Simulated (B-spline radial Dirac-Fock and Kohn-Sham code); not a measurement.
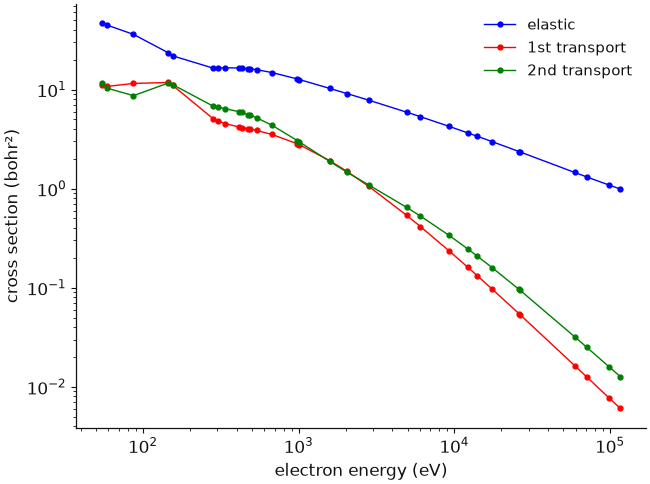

Integrated elastic and transport cross sections for electrons against energy. It refers to the californium atom. Level of theory: Dirac partial waves in the static Dirac–Fock field with Furness–McCarthy exchange, no polarisation or absorption; calculated with a radial B-spline solver.

Q: What are the elastic and first transport cross sections at 26.4 keV?

A: 2.35 and 0.0535 bohr².
